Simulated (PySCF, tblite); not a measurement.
# C6H13N: Lewis adducts, NMR shifts, part 2 of 4

tblite 0.8.0 and PySCF 2.14.0. Atoms count from 0. Earlier steps stand in the parts before.

### 9 Optimising the geometry with GFN2-xTB

This step treats C₆H₁₄N−, `CC(C)[N-]C(C)C`.

Job settings and geometry (Å):

```
{"job": {"kind": "relax", "xc": "GFN2-xTB", "basis": "xTB"}, "charge": -1, "multiplicity": 1}
C      2.189600     0.137200     1.539000
C      1.170500    -0.018800     0.407900
C      1.735900    -0.635100    -0.848400
N     -0.024400     0.349800     0.608100
C     -1.035500     0.187900    -0.386600
C     -1.896700    -1.035100    -0.090500
C     -1.871400     1.468400    -0.450900
H      1.709600     0.636100     2.411800
H      3.040800     0.742600     1.208600
H      2.568600    -0.837900     1.858400
H      2.742500    -0.986700    -0.728400
H      1.096700    -1.481700    -1.192000
H      1.711800     0.121100    -1.646000
H     -0.580700     0.045300    -1.411600
H     -2.702800    -1.130800    -0.818200
H     -1.286600    -1.950700    -0.069700
H     -2.333100    -0.929400     0.921800
H     -1.249500     2.327600    -0.668800
H     -2.656600     1.395200    -1.202400
H     -2.343300     1.637400     0.544100
H      0.923300    -1.008600     0.842600
```

The program printed:

```text
step      E/eV     max force
  0    -623.52862   12.378
  1    -625.09268    4.807
  2    -625.63251    2.665
  3    -626.15305    1.516
  4    -626.28179    1.102
  5    -626.37933    0.926
  6    -626.45271    0.679
  7    -626.50463    0.551
  8    -626.55437    0.634
  9    -626.60990    0.842
 10    -626.65547    0.625
 11    -626.67565    0.298
 12    -626.68777    0.237
 13    -626.69853    0.315
 14    -626.70550    0.309
 15    -626.71081    0.175
 16    -626.71390    0.132
 17    -626.71699    0.165
 18    -626.72097    0.224
 19    -626.72481    0.194
 20    -626.72738    0.105
 21    -626.72912    0.093
 22    -626.73097    0.122
 23    -626.73335    0.158
 24    -626.73609    0.139
 25    -626.73865    0.107
 26    -626.74092    0.113
 27    -626.74326    0.123
 28    -626.74591    0.154
 29    -626.74865    0.140
 30    -626.75132    0.129
 31    -626.75422    0.159
 32    -626.75794    0.157
 33    -626.76255    0.201
 34    -626.76717    0.174
 35    -626.77067    0.123
 36    -626.77284    0.108
 37    -626.77426    0.074
 38    -626.77531    0.076
 39    -626.77585    0.075
 40    -626.77635    0.091
 41    -626.77685    0.064
 42    -626.77760    0.051
 43    -626.77802    0.058
 44    -626.77862    0.048
 45    -626.77905    0.048
 46    -626.77955    0.055
 47    -626.78011    0.065
 48    -626.78079    0.073
 49    -626.78146    0.070
 50    -626.78206    0.064
 51    -626.78262    0.060
 52    -626.78318    0.072
 53    -626.78368    0.062
 54    -626.78403    0.033
 55    -626.78423    0.033
 56    -626.78436    0.027
 57    -626.78447    0.028
 58    -626.78461    0.026
 59    -626.78476    0.033
 60    -626.78495    0.041
 61    -626.78517    0.038
 62    -626.78537    0.030
 63    -626.78552    0.028
 64    -626.78564    0.026
 65    -626.78575    0.027
 66    -626.78585    0.018
 67    -626.78592    0.017
 68    -626.78596    0.014
 69    -626.78600    0.013
 70    -626.78603    0.012
 71    -626.78606    0.011
 72    -626.78609    0.013
 73    -626.78612    0.016
 74    -626.78616    0.014
 75    -626.78620    0.016
 76    -626.78626    0.018
 77    -626.78634    0.020
 78    -626.78644    0.024
 79    -626.78653    0.020
 80    -626.78661    0.025
 81    -626.78667    0.024
 82    -626.78673    0.020
 83    -626.78679    0.019
 84    -626.78685    0.017
 85    -626.78689    0.021
 86    -626.78695    0.022
 87    -626.78704    0.023
 88    -626.78715    0.025
 89    -626.78730    0.024
 90    -626.78744    0.031
 91    -626.78762    0.038
 92    -626.78787    0.045
 93    -626.78827    0.052
 94    -626.78873    0.050
 95    -626.78908    0.047
 96    -626.78927    0.040
 97    -626.78940    0.028
 98    -626.78950    0.024
 99    -626.78963    0.022
100    -626.78974    0.024
101    -626.78987    0.024
102    -626.79000    0.026
103    -626.79011    0.023
104    -626.79017    0.021
105    -626.79023    0.019
106    -626.79029    0.017
107    -626.79036    0.019
108    -626.79043    0.015
109    -626.79049    0.019
110    -626.79056    0.020
111    -626.79066    0.029
112    -626.79080    0.035
113    -626.79099    0.044
114    -626.79119    0.044
115    -626.79147    0.039
116    -626.79189    0.052
117    -626.79251    0.057
118    -626.79319    0.055
119    -626.79368    0.063
120    -626.79378    0.082
121    -626.79447    0.048
122    -626.79490    0.042
123    -626.79647    0.063
124    -626.79737    0.092
125    -626.79831    0.138
126    -626.79952    0.078
127    -626.80083    0.062
128    -626.80152    0.053
129    -626.80201    0.049
130    -626.80221    0.082
131    -626.80266    0.044
132    -626.80307    0.032
133    -626.80333    0.029
134    -626.80343    0.024
135    -626.80351    0.028
136    -626.80362    0.029
137    -626.80372    0.023
138    -626.80382    0.023
139    -626.80391    0.022
140    -626.80400    0.021
141    -626.80408    0.017
142    -626.80417    0.018
143    -626.80424    0.021
144    -626.80433    0.018
145    -626.80442    0.018
146    -626.80450    0.016
147    -626.80454    0.012
148    -626.80456    0.009
```

Along the way: (not every step is listed)

```
step  energy from step 0 (eV)  largest force (eV/Å)
   0                   0.0000               12.3776
   1                  -1.5641                4.8070
   2                  -2.1039                2.6652
   3                  -2.6244                1.5165
   4                  -2.7532                1.1016
   5                  -2.8507                0.9258
   6                  -2.9241                0.6790
   7                  -2.9760                0.5510
   8                  -3.0257                0.6336
  21                  -3.2005                0.0927
  34                  -3.2385                0.1742
  47                  -3.2515                0.0651
  60                  -3.2563                0.0407
  73                  -3.2575                0.0158
  86                  -3.2583                0.0220
  99                  -3.2610                0.0220
 112                  -3.2622                0.0350
 125                  -3.2697                0.1379
 138                  -3.2752                0.0231
 143                  -3.2756                0.0209
 144                  -3.2757                0.0177
 145                  -3.2758                0.0181
 146                  -3.2759                0.0162
 147                  -3.2759                0.0121
 148                  -3.2759                0.0090
```

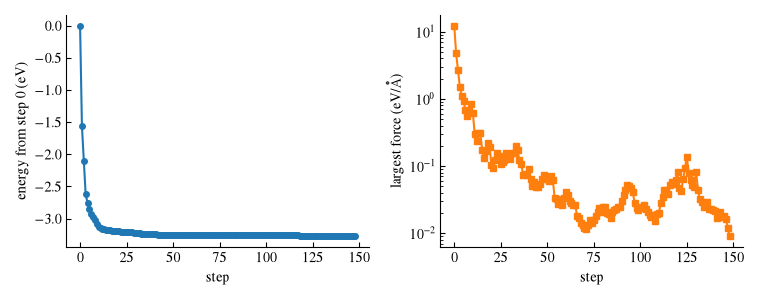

Energy and largest force along the relaxation.

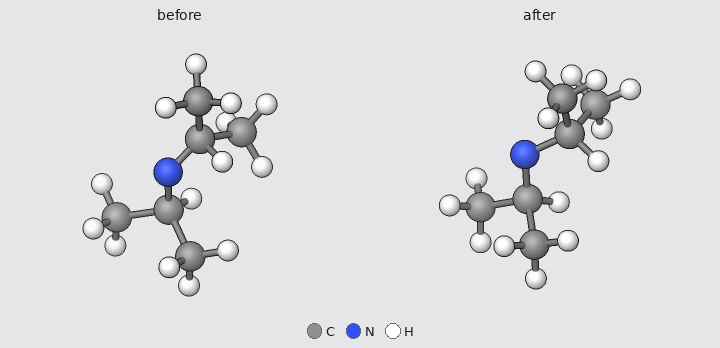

The geometry before (left) and after (right).

Distances of close pairs at the start and the end, largest changes first:

```
  bond  before (Å)  after (Å)  change (Å)
 C1–N3       1.266      1.402      +0.135
 C1–C2       1.509      1.581      +0.072
 C4–C5       1.525      1.581      +0.057
C1–H20       1.109      1.137      +0.028
C2–H11       1.115      1.088      -0.027
C6–H19       1.114      1.087      -0.027
 C0–H7       1.114      1.088      -0.026
 N3–C4       1.428      1.402      -0.026
```

The end geometry stands in the next job.

### 10 Vibrational analysis with GFN2-xTB

Job settings and geometry (Å):

```
{"job": {"kind": "ir", "xc": "GFN2-xTB", "basis": "xTB"}, "charge": -1, "multiplicity": 1}
C      2.033252    -0.159049     1.569385
C      1.133034    -0.403853     0.345065
C      2.059351    -0.325001    -0.934205
N      0.076181     0.516710     0.351768
C     -1.057951     0.126574    -0.373475
C     -2.030954    -0.843474     0.409727
C     -1.874488     1.374414    -0.755475
H      1.459166    -0.314482     2.480439
H      2.375252     0.873093     1.556039
H      2.899200    -0.826328     1.573929
H      2.868154    -1.060293    -0.898964
H      1.457742    -0.509798    -1.822024
H      2.483201     0.674623    -1.005957
H     -0.843459    -0.427729    -1.343037
H     -2.906950    -1.111024    -0.187373
H     -1.494533    -1.753444     0.672183
H     -2.355311    -0.357998     1.328033
H     -1.272319     2.023904    -1.387304
H     -2.792761     1.111564    -1.287784
H     -2.127806     1.921518     0.149519
H      0.820385    -1.495931     0.388100
```

The program printed:

```text
mode    cm-1     km/mol
  1      37.0      0.00
  2      80.3     10.19
  3     171.5      4.69
  4     176.4      0.30
  5     178.4      0.57
  6     213.0      0.38
  7     224.6      1.36
  8     289.2      2.51
  9     373.4      1.73
 10     387.5     15.35
 11     391.0      4.33
 12     484.9      3.24
 13     499.9      0.68
 14     748.3    171.92
 15     783.0      1.81
 16     853.0     36.46
 17     877.7      2.79
 18     886.1      9.34
 19     912.8      5.92
 20     923.6      0.29
 21    1016.5     26.68
 22    1051.5     51.76
 23    1058.6      2.73
 24    1107.7     72.81
 25    1134.4      5.32
 26    1164.3    305.14
 27    1170.1    103.97
 28    1283.8    203.78
 29    1302.3     31.09
 30    1309.7     61.71
 31    1333.7      0.13
 32    1337.2      8.11
 33    1351.0     10.93
 34    1372.6      0.41
 35    1375.4      3.00
 36    1492.9      0.60
 37    1493.4      2.82
 38    1505.1      8.67
 39    1505.2      2.65
 40    1509.0      1.32
 41    1511.3      2.57
 42    1519.9      0.88
 43    1520.6      4.19
 44    2332.4    289.26
 45    2362.3    491.37
 46    2916.2     88.98
 47    2918.4     45.23
 48    2933.4    413.91
 49    2937.0    111.99
 50    3003.3     39.22
 51    3004.9     73.68
 52    3011.6     17.65
 53    3012.2     24.49
 54    3013.1     55.28
 55    3014.3    219.14
 56    3022.3      6.72
 57    3024.0    142.39
ZPE 481.038  H(298)-E 509.658  G(298)-E 394.237 kJ/mol  S 387.13 J/(mol K)
```

The strongest bands and the atoms that carry them (share of the mass-weighted mode):

```csv
cm⁻¹,km/mol,atoms
748,171.9,"C4 18 %, C1 17 %, C5 17 %, C2 16 %"
1164,305.1,"N3 44 %, C4 19 %, C1 17 %"
1284,203.8,"H13 36 %, H20 36 %"
2332,289.3,"H13 56 %, H20 39 %"
2362,491.4,"H20 56 %, H13 39 %"
2933,413.9,"H18 56 %, H9 25 %, H14 10 %"
3014,219.1,"H11 26 %, H12 23 %, H17 23 %, H16 10 %"
3024,142.4,"H8 43 %, H19 33 %"
```

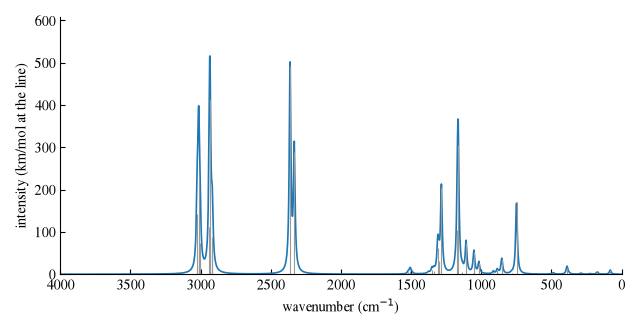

The infrared spectrum from these modes, unscaled. Lines are broadened to a width of 14 cm⁻¹ (Lorentzian).

### 11 Geometry optimisation at PBE0-D3(BJ)/ma-def2-SVP

This step treats C₆H₁₄N−, `CC(C)[N-]C(C)C`.

The job, as its differences from that of step 10:

```diff
@@ -1,2 +1,2 @@
-{"job": {"kind": "ir", "xc": "GFN2-xTB", "basis": "xTB"}, "charge": -1, "multiplicity": 1}
+{"job": {"xc": "PBE0", "basis": "ma-def2-SVP", "d3": "d3bj", "grid": 1, "kind": "geom"}, "charge": -1, "multiplicity": 1}
 C      2.033252    -0.159049     1.569385
```

The program printed:

```text
step   0  E = -291.23993713  max force = 0.015593
step   1  E = -291.24332247  max force = 0.003716
step   2  E = -291.24353210  max force = 0.001040
step   3  E = -291.24358024  max force = 0.000500
step   4  E = -291.24359665  max force = 0.000217
step   5  E = -291.24360140  max force = 0.000177
optimisation converged
```

Run time: 84 s. Hardware: 1 thread of Intel Xeon Platinum 8488C, shared host; peak memory 0.85 GiB.

Relaxation path:

```csv
step,energy from step 0 (eV),largest force component (eV/Å)
0,0.0000,0.8018
1,-0.0921,0.1911
2,-0.0978,0.0535
3,-0.0991,0.0257
4,-0.0996,0.0112
5,-0.0997,0.0091
```

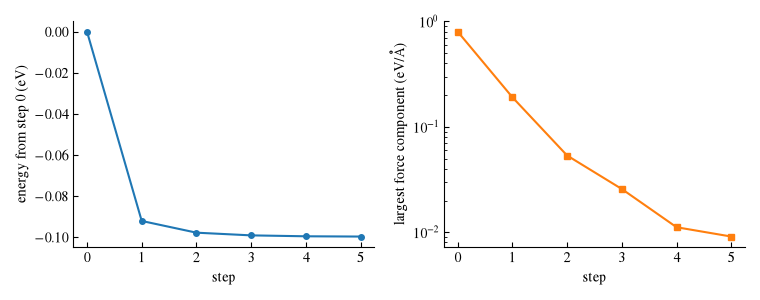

Energy and force, step by step.

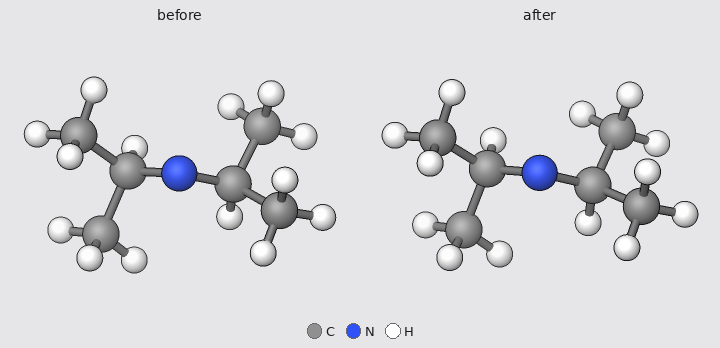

Before and after, at one scale.

Distances of close pairs at the start and the end, largest changes first:

```csv
bond,before (Å),after (Å),change (Å)
C4–C5,1.581,1.550,-0.032
C1–C2,1.581,1.550,-0.032
C6–H19,1.087,1.104,+0.017
C0–H8,1.087,1.104,+0.017
C2–H12,1.088,1.105,+0.016
C5–H16,1.088,1.105,+0.016
C5–H14,1.093,1.109,+0.016
C2–H10,1.094,1.109,+0.015
```

The next job starts from the end point, and lists it.

| at the end point | value |
| --- | --- |
| point group (found at 0.08 Å tolerance) | C2 |
| rotational constants (GHz, main isotopes) | 4.185, 1.454, 1.399 |

### 12 Single point (C₆H₁₄N−): wB97X-D3(BJ)/ma-def2-SVP

Geometry: PBE0-D3(BJ)/ma-def2-SVP.

Job settings and geometry (Å):

```
{"job": {"kind": "sp", "xc": "wB97X", "basis": "ma-def2-SVP", "d3": "d3bj", "grid": 2}, "charge": -1, "multiplicity": 1}
C      2.107737    -0.105093     1.521231
C      1.127504    -0.404649     0.386432
C      1.916481    -0.495310    -0.944466
N      0.095923     0.562520     0.384493
C     -1.049702     0.208381    -0.365530
C     -1.940211    -0.868134     0.305174
C     -1.896567     1.454321    -0.627264
H      1.584309    -0.155068     2.489597
H      2.482948     0.926752     1.403798
H      2.968839    -0.799007     1.537314
H      2.662094    -1.316205    -0.946810
H      1.229018    -0.666121    -1.789666
H      2.438543     0.460939    -1.126417
H     -0.815505    -0.217474    -1.390275
H     -2.776639    -1.198770    -0.343632
H     -1.341625    -1.759069     0.558365
H     -2.356352    -0.466532     1.246253
H     -1.310751     2.190455    -1.200871
H     -2.831528     1.228634    -1.173420
H     -2.153002     1.920510     0.340330
H      0.765958    -1.463581     0.572430
```

The program printed:

```text
coarse grid: 16264 points
cycle   1  E = -291.5971843212  dE =  6.904e-01  |g| = 6.520e-01  |ddm| = 4.960e+00
cycle   2  E = -291.5485544818  dE =  4.863e-02  |g| = 8.390e-01  |ddm| = 1.376e+01
cycle   3  E = -291.7176687190  dE = -1.691e-01  |g| = 7.015e-02  |ddm| = 1.025e+01
cycle   4  E = -291.7188513227  dE = -1.183e-03  |g| = 3.027e-02  |ddm| = 3.293e-01
cycle   5  E = -291.7191170622  dE = -2.657e-04  |g| = 3.900e-03  |ddm| = 2.408e-01
cycle   6  E = -291.7191293099  dE = -1.225e-05  |g| = 1.022e-03  |ddm| = 1.713e-01
cycle   7  E = -291.7191309389  dE = -1.629e-06  |g| = 3.919e-04  |ddm| = 1.054e-01
final grid: 153448 points
cycle   8  E = -291.7495033296  dE = -2.125e-05  |g| = 2.293e-03  |ddm| = 5.177e-02
cycle   9  E = -291.7495042067  dE = -8.771e-07  |g| = 1.780e-03  |ddm| = 2.999e-02
cycle  10  E = -291.7495049966  dE = -7.899e-07  |g| = 2.971e-04  |ddm| = 9.841e-03
cycle  11  E = -291.7495050220  dE = -2.538e-08  |g| = 2.291e-04  |ddm| = 5.702e-03
cycle  12  E = -291.7495050354  dE = -1.344e-08  |g| = 2.873e-05  |ddm| = 2.018e-03
cycle  13  E = -291.7495050364  dE = -1.007e-09  |g| = 1.438e-05  |ddm| = 1.578e-03
converged SCF energy = -291.7495050364
```

Run time: 21 s. Hardware: 1 thread of Intel Xeon Platinum 8488C, shared host; peak memory 0.99 GiB.

### 13 Single point (C6H14N−): wB97X-D3(BJ)/ma-def2-SVP in acetonitrile

Geometry: PBE0-D3(BJ)/ma-def2-SVP.

The job, as its differences from that of step 12:

```diff
@@ -1,2 +1,2 @@
-{"job": {"kind": "sp", "xc": "wB97X", "basis": "ma-def2-SVP", "d3": "d3bj", "grid": 2}, "charge": -1, "multiplicity": 1}
+{"job": {"kind": "sp", "xc": "wB97X", "basis": "ma-def2-SVP", "d3": "d3bj", "grid": 2, "solvent": "acetonitrile"}, "charge": -1, "multiplicity": 1}
 C      2.107737    -0.105093     1.521231
```

The program printed:

```text
final grid: 153448 points
cycle   1  E = -291.8411319228  dE = -5.482e-03  |g| = 5.397e-02  |ddm| = 2.999e+00
cycle   2  E = -291.8417008572  dE = -5.689e-04  |g| = 5.302e-02  |ddm| = 4.971e-01
cycle   3  E = -291.8423737943  dE = -6.729e-04  |g| = 8.095e-03  |ddm| = 1.721e-01
cycle   4  E = -291.8424403684  dE = -6.657e-05  |g| = 4.651e-03  |ddm| = 8.923e-02
cycle   5  E = -291.8424530671  dE = -1.270e-05  |g| = 9.953e-04  |ddm| = 3.289e-02
cycle   6  E = -291.8424538529  dE = -7.859e-07  |g| = 2.977e-04  |ddm| = 2.104e-02
cycle   7  E = -291.8424539415  dE = -8.852e-08  |g| = 9.715e-05  |ddm| = 1.138e-02
cycle   8  E = -291.8424539477  dE = -6.245e-09  |g| = 2.883e-05  |ddm| = 1.614e-03
converged SCF energy = -291.8424539477
```

Run time: 15 s. Hardware: 1 thread of Intel Xeon Platinum 8488C, shared host; peak memory 1.2 GiB.

### 14 Single point (C6H13N): wB97X-D3(BJ)/ma-def2-SVP in acetonitrile

Geometry: PBE0-D3(BJ)/ma-def2-SVP.

Job settings and geometry (Å):

```
{"job": {"kind": "sp", "xc": "wB97X", "basis": "ma-def2-SVP", "d3": "d3bj", "grid": 2, "solvent": "acetonitrile"}, "charge": 0, "multiplicity": 1}
C      2.173321     0.143324     1.544327
C      1.181195    -0.027424     0.430912
C      1.718499    -0.627491    -0.851608
N     -0.021950     0.335201     0.628654
C     -1.032274     0.191771    -0.397923
C     -1.885746    -1.033343    -0.081712
C     -1.871832     1.462587    -0.439909
H      1.698103     0.627050     2.406728
H      3.031796     0.749481     1.209799
H      2.577976    -0.835243     1.853048
H      2.749417    -0.982701    -0.721484
H      1.105193    -1.474991    -1.191889
H      1.722927     0.118729    -1.662627
H     -0.588124     0.047187    -1.402742
H     -2.695349    -1.147736    -0.818749
H     -1.280225    -1.952596    -0.090700
H     -2.334318    -0.935538     0.918823
H     -1.245980     2.339068    -0.665269
H     -2.654549     1.389383    -1.210837
H     -2.352660     1.634561     0.535231
```

The program printed:

```text
final grid: 148080 points
cycle   1  E = -291.1749901290  dE = -1.138e-03  |g| = 2.713e-02  |ddm| = 3.938e-01
cycle   2  E = -291.1750814985  dE = -9.137e-05  |g| = 2.688e-02  |ddm| = 1.366e-01
cycle   3  E = -291.1752435858  dE = -1.621e-04  |g| = 4.541e-03  |ddm| = 3.280e-02
cycle   4  E = -291.1752573047  dE = -1.372e-05  |g| = 1.462e-03  |ddm| = 3.190e-02
cycle   5  E = -291.1752589939  dE = -1.689e-06  |g| = 4.432e-04  |ddm| = 1.083e-02
cycle   6  E = -291.1752590985  dE = -1.046e-07  |g| = 1.121e-04  |ddm| = 2.263e-03
cycle   7  E = -291.1752591086  dE = -1.015e-08  |g| = 4.227e-05  |ddm| = 1.258e-03
cycle   8  E = -291.1752591093  dE = -6.814e-10  |g| = 1.294e-05  |ddm| = 1.379e-04
converged SCF energy = -291.1752591093
```

It took 13 s on 1 thread of Intel Xeon Platinum 8488C, shared host; peak memory 1.2 GiB.

### 15 Single point (H−): wB97X-D3(BJ)/aug-cc-pVQZ in acetonitrile

Geometry: atom.

Job settings and geometry (Å):

```
{"job": {"kind": "sp", "xc": "wB97X", "basis": "aug-cc-pVQZ", "d3": "d3bj", "grid": 2, "solvent": "acetonitrile"}, "charge": -1, "multiplicity": 1}
H      0.000000     0.000000     0.000000
```

The program printed:

```text
final grid: 5376 points
cycle   1  E = -0.6592606743  dE = -2.477e-02  |g| = 6.439e-02  |ddm| = 5.378e-01
cycle   2  E = -0.6629711551  dE = -3.710e-03  |g| = 2.318e-02  |ddm| = 2.415e-01
cycle   3  E = -0.6637008644  dE = -7.297e-04  |g| = 2.184e-03  |ddm| = 1.383e-01
cycle   4  E = -0.6637092781  dE = -8.414e-06  |g| = 1.083e-04  |ddm| = 1.539e-02
cycle   5  E = -0.6637092823  dE = -4.149e-09  |g| = 1.433e-05  |ddm| = 4.380e-04
converged SCF energy = -0.6637092823
```

It took 0.06 s on 1 thread of Intel Xeon Platinum 8488C, shared host.

[end of part 2 of 4]
